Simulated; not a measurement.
Nudged elastic band of CH6BNSi

- system: CH6BNSi
- method: RKS PBE-D4/def2-SVP

One setting was made poor on purpose. It belongs to a series of runs on one base structure; here: band between the two ends. Figures and captions count atoms from 1; the log counts them from 0 in places.

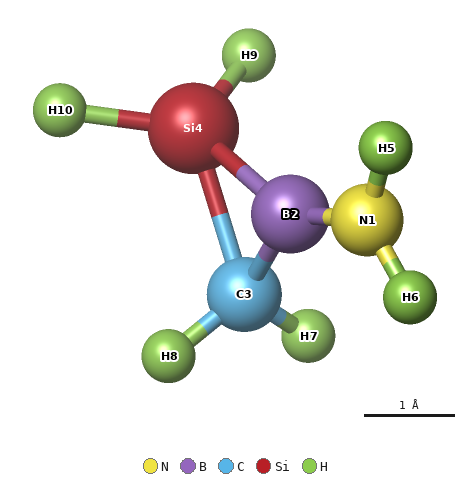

Fig. 1: The input geometry (ball-and-stick view, seen at a tilt; atoms are numbered from 1 in the order of the input). Bond lengths as drawn: B–C 1.56 Å, B–N 1.39 Å, B–Si 1.96 Å, C–H 1.11 Å, C–Si 1.94 Å, H–N 1.02 Å and H–Si 1.50 Å.

**Summary**

```tsv
quantity	value
outcome	converged
highest image above the start	1.104 eV
highest image above the end	1.103 eV
hardware	1 thread of Intel Xeon @ 2.50GHz (Skylake/Cascade Lake), 189 GiB of memory available, shared host
wall time	13 min
peak memory	0.13 GiB
```

**Remarks**

A deliberately poor setting: spring. Whether the highest image is a saddle point, and of what order, was not checked.

**Input**
```yaml
crystal:
  periodic: [false, false, false]
  atoms:
    - { symbol: "N", position_ang: [-1.544442, 0.453791, -1.047644] }
    - { symbol: B, position_ang: [-0.384679, 0.169148, -0.344287] }
    - { symbol: C, position_ang: [0.369566, -1.050518, 0.281649] }
    - { symbol: Si, position_ang: [1.172984, 0.649102, 0.750154] }
    - { symbol: H, position_ang: [-1.834203, 1.403408, -1.284609] }
    - { symbol: H, position_ang: [-2.187604, -0.270681, -1.379548] }
    - { symbol: H, position_ang: [-0.125055, -1.695323, 1.033767] }
    - { symbol: H, position_ang: [1.008316, -1.650338, -0.397751] }
    - { symbol: H, position_ang: [1.047704, 1.093696, 2.179962] }
    - { symbol: H, position_ang: [2.560611, 0.846616, 0.211406] }
basis:
  gaussian: { orbitals: def2-SVP }
hamiltonian:
  xc: pbe
  dispersion: d4
neb:
  order_check: false
  images: 5
  f_tol: 0.05
  max_iterations: 60
  spring: 0.1
  final_atoms:
    - { symbol: "N", position_ang: [-1.5483942, 0.45487279, -1.0386284] }
    - { symbol: B, position_ang: [-0.37262202, 0.16492031, -0.36352917] }
    - { symbol: C, position_ang: [0.3655484, -1.05239152, 0.28191039] }
    - { symbol: Si, position_ang: [1.17722333, 0.6487064, 0.73941064] }
    - { symbol: H, position_ang: [-2.20777565, -0.26692998, -1.3429846] }
    - { symbol: H, position_ang: [-1.83129082, 1.40383766, -1.28747329] }
    - { symbol: H, position_ang: [-0.13831298, -1.7114291, 1.01493736] }
    - { symbol: H, position_ang: [1.0317639, -1.63508176, -0.38625559] }
    - { symbol: H, position_ang: [1.02632297, 1.13213829, 2.15424357] }
    - { symbol: H, position_ang: [2.58073507, 0.81025792, 0.23146809] }
  initial_path:
    images:
      - { positions_ang: [[-1.544442, 0.453791, -1.047644], [-0.384679, 0.169148, -0.344287], [0.369566, -1.050518, 0.281649], [1.172984, 0.649102, 0.750154], [-1.834203, 1.403408, -1.284609], [-2.187604, -0.270681, -1.379548], [-0.125055, -1.695323, 1.033767], [1.008316, -1.650338, -0.397751], [1.047704, 1.093696, 2.179962], [2.560611, 0.846616, 0.211406]] }
      - { positions_ang: [[-1.60118518, 0.48136373, -0.97105809], [-0.42607953, 0.13669326, -0.27608584], [0.3742848, -1.06677728, 0.30303678], [1.22621211, 0.56270127, 0.77563994], [-1.87610851, 0.88970596, -1.39651899], [-1.94800314, 0.30591748, -1.37246102], [-0.08271717, -1.69213111, 1.08636846], [0.98359762, -1.65098863, -0.42713398], [1.00564651, 1.07163503, 2.17532892], [2.42755049, 0.91078129, 0.10598282]] }
      - { positions_ang: [[-1.65792836, 0.50893646, -0.89447217], [-0.46748005, 0.10423852, -0.20788469], [0.37900361, -1.08303657, 0.32442455], [1.27944021, 0.47630054, 0.80112589], [-1.91801403, 0.37600392, -1.50842898], [-1.70840228, 0.88251596, -1.36537405], [-0.04037933, -1.68893922, 1.13896992], [0.95887924, -1.65163926, -0.45651695], [0.96358901, 1.04957407, 2.17069584], [2.29448998, 0.97494658, 0.00055965]] }
      - { positions_ang: [[-1.71467154, 0.53650918, -0.81788626], [-0.50888058, 0.07178377, -0.13968353], [0.38372241, -1.09929585, 0.34581233], [1.33266832, 0.38989982, 0.82661183], [-1.95991954, -0.13769812, -1.62033896], [-1.46880141, 1.45911444, -1.35828707], [0.0019585, -1.68574732, 1.19157137], [0.93416086, -1.65228988, -0.48589993], [0.92153152, 1.0275131, 2.16606275], [2.16142947, 1.03911186, -0.10486353]] }
      - { positions_ang: [[-1.65924576, 0.50929705, -0.89146697], [-0.46346106, 0.10282929, -0.21429874], [0.37766441, -1.08366107, 0.32451168], [1.28085332, 0.47616868, 0.79754477], [-2.04253825, -0.1807754, -1.52788751], [-1.58963122, 1.44068884, -1.33468248], [-0.04479866, -1.69430792, 1.13269337], [0.96669521, -1.64655384, -0.45268515], [0.956462, 1.06238817, 2.16212303], [2.301198, 0.96282722, 0.00724701]] }
      - { positions_ang: [[-1.60381998, 0.48208492, -0.96504769], [-0.41804154, 0.1338748, -0.28891395], [0.37160641, -1.0680263, 0.30321103], [1.22903833, 0.56243754, 0.7684777], [-2.12515695, -0.22385269, -1.43543605], [-1.71046102, 1.42226325, -1.31107788], [-0.09155582, -1.70286851, 1.07381537], [0.99922955, -1.6408178, -0.41947037], [0.99139249, 1.09726323, 2.1581833], [2.44096653, 0.88654257, 0.11935755]] }
      - { positions_ang: [[-1.5483942, 0.45487279, -1.0386284], [-0.37262202, 0.16492031, -0.36352917], [0.3655484, -1.05239152, 0.28191039], [1.17722333, 0.6487064, 0.73941064], [-2.20777565, -0.26692998, -1.3429846], [-1.83129082, 1.40383766, -1.28747329], [-0.13831298, -1.7114291, 1.01493736], [1.0317639, -1.63508176, -0.38625559], [1.02632297, 1.13213829, 2.15424357], [2.58073507, 0.81025792, 0.23146809]] }
```

Launched with:
```bash
dft run input.yaml --threads 1 --pin off --max-ram 2048MiB --backend cpu --events-out ev --progress --plain --runs-dir out
```

**Log**
```
Engine: dft, x86_64-unknown-linux-gnu
Functional definition: PBE
  parameter kappa = 0.804
  parameter beta = 0.06672455060314922
  exchange = pbe_x(kappa = kappa, mu = beta*pi^2/3)
  correlation = pbe_c(beta = beta)
1028 factors; their error is unknown
mean field evaluation 1: about -11151.5710 eV, gradient 7.5e1 eV
mean field evaluation 2: about -11113.4249 eV, gradient 1.3e2 eV
mean field evaluation 4: about -11164.5402 eV, gradient 1.2e1 eV
mean field evaluation 8: about -11164.9789 eV, gradient 3.1e-1 eV
mean field evaluation 16: about -11164.9182 eV, gradient 1.4e-3 eV
mean field -11164.91818067 eV, -410.3031752861 hartree, gradient 1.1e-5 eV, S^2 0.000000; 0 other end points of the search recorded, 0 dependent functions left out
the calculation of the forces begins
reference -11164.91821785 eV, -410.3031766526 hartree; 19, 19 occupied and 71, 71 virtual orbitals, 1028 factors
1028 factors; their error is unknown
mean field evaluation 32: about -11164.9178 eV, gradient 3.2e-2 eV
mean field -11164.91775709 eV, -410.3031597200 hartree, gradient 1.3e-5 eV, S^2 0.000000; 0 other end points of the search recorded, 0 dependent functions left out
[... from here on the field's lines of each further geometry are left out, up to the last ...]
NEB iter   1: max|band force component| = 1.217e2 eV/Å  barrier→ = 27.6446 eV  barrier← = 27.6443 eV  Δτ_max = 0.1857 Å  (201 SCF iters)
NEB iter   2: max|band force component| = 8.094e1 eV/Å  barrier→ = 18.8394 eV  barrier← = 18.8391 eV  Δτ_max = 0.2000 Å  (165 SCF iters)
NEB iter   3: max|band force component| = 2.817e1 eV/Å  barrier→ = 10.6043 eV  barrier← = 10.6040 eV  Δτ_max = 0.1980 Å  (166 SCF iters)
NEB iter   4: max|band force component| = 1.417e1 eV/Å  barrier→ = 6.5957 eV  barrier← = 6.5954 eV  Δτ_max = 0.1982 Å  (156 SCF iters)
NEB iter   5: max|band force component| = 7.096e0 eV/Å  barrier→ = 4.4364 eV  barrier← = 4.4360 eV  Δτ_max = 0.1452 Å  (148 SCF iters)
NEB iter   6: max|band force component| = 3.633e0 eV/Å  barrier→ = 3.2562 eV  barrier← = 3.2558 eV  Δτ_max = 0.1580 Å  (152 SCF iters)
NEB iter   7: max|band force component| = 3.503e0 eV/Å  barrier→ = 2.5962 eV  barrier← = 2.5959 eV  Δτ_max = 0.2000 Å  (151 SCF iters)
NEB iter   8: max|band force component| = 5.394e0 eV/Å  barrier→ = 3.2602 eV  barrier← = 3.2599 eV  Δτ_max = 0.0994 Å  (157 SCF iters)
NEB iter   9: max|band force component| = 4.299e0 eV/Å  barrier→ = 2.3191 eV  barrier← = 2.3188 eV  Δτ_max = 0.1001 Å  (144 SCF iters)
NEB iter  10: max|band force component| = 2.586e0 eV/Å  barrier→ = 1.6089 eV  barrier← = 1.6086 eV  Δτ_max = 0.2000 Å  (144 SCF iters)
NEB iter  11: max|band force component| = 2.459e0 eV/Å  barrier→ = 1.3625 eV  barrier← = 1.3622 eV  Δτ_max = 0.1625 Å  (149 SCF iters)
NEB iter  12: max|band force component| = 6.993e-1 eV/Å  barrier→ = 1.1156 eV  barrier← = 1.1153 eV  Δτ_max = 0.1996 Å  (145 SCF iters)
NEB iter  13: max|band force component| = 5.856e-1 eV/Å  barrier→ = 1.0757 eV  barrier← = 1.0754 eV  CI = image 3  Δτ_max = 0.1980 Å  (145 SCF iters)
NEB iter  14: max|band force component| = 6.401e-1 eV/Å  barrier→ = 1.1038 eV  barrier← = 1.1035 eV  CI = image 2  Δτ_max = 0.0995 Å  (154 SCF iters)
NEB iter  15: max|band force component| = 5.235e-1 eV/Å  barrier→ = 1.1004 eV  barrier← = 1.1001 eV  CI = image 2  Δτ_max = 0.0996 Å  (143 SCF iters)
NEB iter  16: max|band force component| = 3.399e-1 eV/Å  barrier→ = 1.1920 eV  barrier← = 1.1917 eV  CI = image 2  Δτ_max = 0.1452 Å  (144 SCF iters)
NEB iter  17: max|band force component| = 5.405e-1 eV/Å  barrier→ = 1.2577 eV  barrier← = 1.2574 eV  CI = image 2  Δτ_max = 0.0542 Å  (149 SCF iters)
NEB iter  18: max|band force component| = 1.681e-1 eV/Å  barrier→ = 1.2422 eV  barrier← = 1.2418 eV  CI = image 2  Δτ_max = 0.0599 Å  (146 SCF iters)
NEB iter  19: max|band force component| = 1.541e-1 eV/Å  barrier→ = 1.2412 eV  barrier← = 1.2409 eV  CI = image 2  Δτ_max = 0.0284 Å  (146 SCF iters)
NEB iter  20: max|band force component| = 6.907e-2 eV/Å  barrier→ = 1.2371 eV  barrier← = 1.2367 eV  CI = image 2  Δτ_max = 0.0300 Å  (150 SCF iters)
NEB iter  21: max|band force component| = 9.614e-2 eV/Å  barrier→ = 1.2332 eV  barrier← = 1.2328 eV  CI = image 2  Δτ_max = 0.0300 Å  (147 SCF iters)
NEB iter  22: max|band force component| = 1.267e-1 eV/Å  barrier→ = 1.2277 eV  barrier← = 1.2274 eV  CI = image 2  Δτ_max = 0.0300 Å  (147 SCF iters)
NEB iter  23: max|band force component| = 1.505e-1 eV/Å  barrier→ = 1.2218 eV  barrier← = 1.2214 eV  CI = image 2  Δτ_max = 0.0599 Å  (147 SCF iters)
NEB iter  24: max|band force component| = 1.967e-1 eV/Å  barrier→ = 1.2066 eV  barrier← = 1.2062 eV  CI = image 2  Δτ_max = 0.1139 Å  (148 SCF iters)
NEB iter  25: max|band force component| = 2.839e-1 eV/Å  barrier→ = 1.1768 eV  barrier← = 1.1765 eV  CI = image 2  Δτ_max = 0.1197 Å  (143 SCF iters)
NEB iter  26: max|band force component| = 2.465e-1 eV/Å  barrier→ = 1.1407 eV  barrier← = 1.1403 eV  CI = image 2  Δτ_max = 0.1200 Å  (144 SCF iters)
NEB iter  27: max|band force component| = 2.305e-1 eV/Å  barrier→ = 1.1201 eV  barrier← = 1.1198 eV  CI = image 2  Δτ_max = 0.0956 Å  (144 SCF iters)
NEB iter  28: max|band force component| = 2.029e-1 eV/Å  barrier→ = 1.1118 eV  barrier← = 1.1115 eV  CI = image 2  Δτ_max = 0.0806 Å  (146 SCF iters)
NEB iter  29: max|band force component| = 1.477e-1 eV/Å  barrier→ = 1.1077 eV  barrier← = 1.1074 eV  CI = image 2  Δτ_max = 0.0327 Å  (142 SCF iters)
NEB iter  30: max|band force component| = 1.159e-1 eV/Å  barrier→ = 1.1049 eV  barrier← = 1.1045 eV  CI = image 2  Δτ_max = 0.0253 Å  (143 SCF iters)
the calculation of the forces begins
reference -11164.91627144 eV, -410.3031051234 hartree; 19, 19 occupied and 71, 71 virtual orbitals, 1028 factors
1028 factors; their error is unknown
mean field -11163.81279463 eV, -410.2625530984 hartree, gradient 9.1e-6 eV, S^2 0.000000; 1 other end points of the search recorded, 0 dependent functions left out
the calculation of the forces begins
reference -11163.81283071 eV, -410.2625544244 hartree; 19, 19 occupied and 71, 71 virtual orbitals, 1028 factors
NEB iter  31: max|band force component| = 3.841e-2 eV/Å  barrier→ = 1.1036 eV  barrier← = 1.1032 eV  CI = image 2  Δτ_max = 0.0000 Å  (285 SCF iters)
```

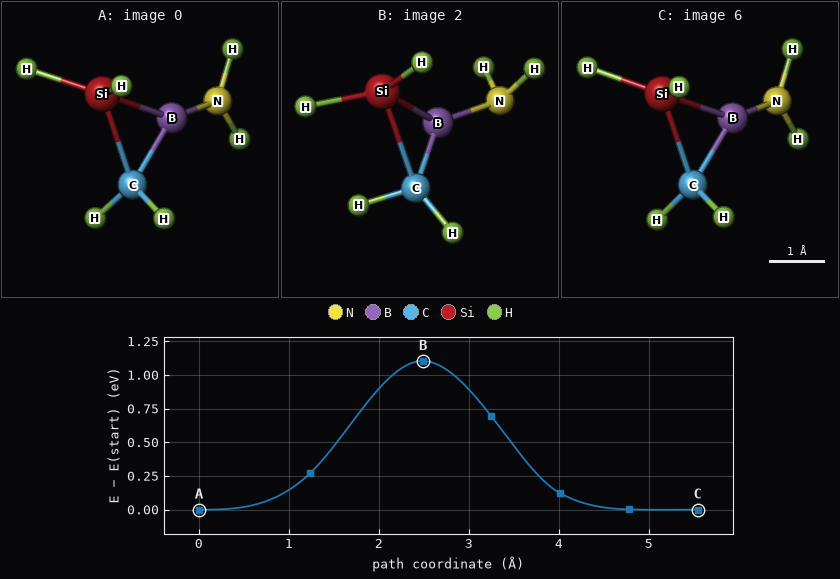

Fig. 2: Images of the last band (counted from 0; ball-and-stick, seen at a tilt) above the energy along the path; the line is a cubic interpolation that uses the forces. The highest image is number 2, 1.104 eV above the start and 1.103 eV above the end (the climbing image); start and end have the same energy. The path is 5.54 Å long. The band converged in 31 iterations.

```
Total energy: -11163.99323847 eV, -410.2691842875 hartree
Atom 0 at    -1.517733     0.217158    -1.265036 Å, force     0.015008    -0.023993    -0.017291 eV/Å
Atom 1 at    -0.647121    -0.034911    -0.129546 Å, force     0.011627    -0.010774     0.018686 eV/Å
Atom 2 at     0.251485    -1.141815     0.330364 Å, force    -0.014966     0.038629     0.019719 eV/Å
Atom 3 at     0.947298     0.749991     0.774463 Å, force     0.002517    -0.009369    -0.011009 eV/Å
Atom 4 at    -1.044730     0.800159    -1.971663 Å, force    -0.004458    -0.006231    -0.002456 eV/Å
Atom 5 at    -2.324666     0.787037    -0.975271 Å, force    -0.002833     0.013632     0.012898 eV/Å
Atom 6 at     0.343792    -1.377019     1.409141 Å, force    -0.003749    -0.003600    -0.017841 eV/Å
Atom 7 at     0.569489    -1.993910    -0.301769 Å, force    -0.003370    -0.003278    -0.009154 eV/Å
Atom 8 at     1.434919     0.617498     2.192974 Å, force    -0.000452    -0.003572     0.000791 eV/Å
Atom 9 at     2.070465     1.324712    -0.060557 Å, force     0.000677     0.008556     0.005658 eV/Å
Dipole moment:    -0.086375     0.159649    -0.081693 e Å
this run last wrote the band of iteration 31 to [file]
```

**The last band as extended XYZ (Å, eV, eV/Å)**
```
10
Properties=species:S:1:pos:R:3:forces:R:3 image=0 energy=-11165.09678
N    -1.5444    0.4538   -1.0476    0.0006  -0.0142  -0.0008
B    -0.3847    0.1691   -0.3443    0.0034  -0.0028   0.0042
C     0.3696   -1.0505    0.2816   -0.0025  -0.0138  -0.0047
Si    1.1730    0.6491    0.7502    0.0006   0.0068   0.0025
H    -1.8342    1.4034   -1.2846   -0.0026   0.0110  -0.0040
H    -2.1876   -0.2707   -1.3795    0.0030   0.0042   0.0033
H    -0.1251   -1.6953    1.0338   -0.0003   0.0030   0.0002
H     1.0083   -1.6503   -0.3978   -0.0027   0.0041   0.0003
H     1.0477    1.0937    2.1800    0.0010  -0.0001  -0.0009
H     2.5606    0.8466    0.2114   -0.0006   0.0019   0.0000
10
Properties=species:S:1:pos:R:3:forces:R:3 image=1 energy=-11164.82575
N    -1.4456    0.4527   -1.1451    0.0523   0.1386   0.1069
B    -0.5587    0.0965   -0.1280    0.0573   0.1100   0.0087
C     0.2824   -1.1118    0.3437   -0.0270   0.0225   0.0656
Si    1.0796    0.6771    0.7365    0.1286  -0.0329  -0.0750
H    -1.3730    1.3552   -1.6076   -0.2196   0.3416   0.2332
H    -2.2861   -0.0512   -1.4109    0.0455  -0.5352  -0.3212
H     0.2414   -1.5149    1.3712   -0.1059  -0.0504   0.0244
H     0.5909   -1.8888   -0.3841   -0.0652   0.0357   0.0190
H     1.3036    0.6666    2.2207   -0.0428   0.0846  -0.0237
H     2.2488    1.2677    0.0067    0.1768  -0.1145  -0.0380
10
Properties=species:S:1:pos:R:3:forces:R:3 image=2 energy=-11163.99320
N    -1.5177    0.2172   -1.2650    0.0150  -0.0240  -0.0173
B    -0.6471   -0.0349   -0.1295    0.0116  -0.0108   0.0187
C     0.2515   -1.1418    0.3304   -0.0150   0.0386   0.0197
Si    0.9473    0.7500    0.7745    0.0025  -0.0094  -0.0110
H    -1.0447    0.8002   -1.9717   -0.0045  -0.0062  -0.0025
H    -2.3247    0.7870   -0.9753   -0.0028   0.0136   0.0129
H     0.3438   -1.3770    1.4091   -0.0037  -0.0036  -0.0178
H     0.5695   -1.9939   -0.3018   -0.0034  -0.0033  -0.0092
H     1.4349    0.6175    2.1930   -0.0005  -0.0036   0.0008
H     2.0705    1.3247   -0.0606    0.0007   0.0086   0.0057
10
Properties=species:S:1:pos:R:3:forces:R:3 image=3 energy=-11164.40141
N    -1.5488    0.3542   -1.1200   -0.0224   0.1527   0.1540
B    -0.6671    0.0063   -0.0674   -0.0071   0.0156   0.0591
C     0.2839   -1.1109    0.3240    0.1017   0.0342  -0.0593
Si    1.0048    0.6769    0.7821    0.0012  -0.0758   0.0802
H    -1.2609    0.2491   -2.0938   -0.2752  -0.6172  -0.1207
H    -2.1065    1.1997   -1.0136    0.2412   0.4223  -0.0508
H     0.1899   -1.3614    1.4072   -0.1326  -0.0786  -0.1077
H     0.5998   -1.9995   -0.2543    0.1895   0.0566  -0.0904
H     1.5356    0.6806    2.1871    0.0144   0.0115   0.0852
H     2.0524    1.2539   -0.1483   -0.1108   0.0786   0.0503
10
Properties=species:S:1:pos:R:3:forces:R:3 image=4 energy=-11164.97342
N    -1.4715    0.4569   -1.1085    0.0396   0.0474   0.0033
B    -0.6064    0.0781   -0.0859    0.0393   0.0426  -0.0084
C     0.3149   -1.0936    0.3057    0.0228   0.0086   0.0013
Si    1.0458    0.6483    0.8134    0.0137  -0.0119   0.0152
H    -1.6906   -0.1311   -1.9143   -0.2488  -0.2143   0.1052
H    -1.8466    1.4014   -1.1861    0.1400   0.1051  -0.0859
H     0.0846   -1.4484    1.3357   -0.0447  -0.0617  -0.0558
H     0.6906   -1.9226   -0.3233    0.0690   0.0537  -0.0576
H     1.4698    0.7054    2.2518   -0.0431   0.0122   0.0399
H     2.0926    1.2546   -0.0854    0.0122   0.0183   0.0428
10
Properties=species:S:1:pos:R:3:forces:R:3 image=5 energy=-11165.09510
N    -1.5046    0.4570   -1.0966   -0.0014  -0.0003   0.0010
B    -0.4846    0.1628   -0.2044    0.0029   0.0013  -0.0039
C     0.3545   -1.0574    0.2874    0.0010   0.0012   0.0001
Si    1.1385    0.6487    0.7852    0.0022  -0.0002  -0.0009
H    -2.0340   -0.2629   -1.5962   -0.0084  -0.0031   0.0075
H    -1.7949    1.4107   -1.3164    0.0013   0.0002  -0.0029
H    -0.0134   -1.5495    1.2111   -0.0023  -0.0029  -0.0032
H     0.7983   -1.7953   -0.4079    0.0032   0.0037  -0.0025
H     1.2378    0.8463    2.2701   -0.0056   0.0035   0.0004
H     2.3855    1.0886    0.0707    0.0072  -0.0035   0.0043
10
Properties=species:S:1:pos:R:3:forces:R:3 image=6 energy=-11165.09644
N    -1.5484    0.4549   -1.0386    0.0085  -0.0053  -0.0084
B    -0.3726    0.1649   -0.3635   -0.0059   0.0021  -0.0086
C     0.3655   -1.0524    0.2819   -0.0021  -0.0011   0.0057
Si    1.1772    0.6487    0.7394   -0.0042   0.0032   0.0050
H    -2.2078   -0.2669   -1.3430    0.0007   0.0018  -0.0016
H    -1.8313    1.4038   -1.2875    0.0014  -0.0012   0.0103
H    -0.1383   -1.7114    1.0149    0.0029   0.0016   0.0035
H     1.0318   -1.6351   -0.3863   -0.0035   0.0004  -0.0032
H     1.0263    1.1321    2.1542    0.0019  -0.0015   0.0013
H     2.5807    0.8103    0.2315    0.0003  -0.0001  -0.0043
```
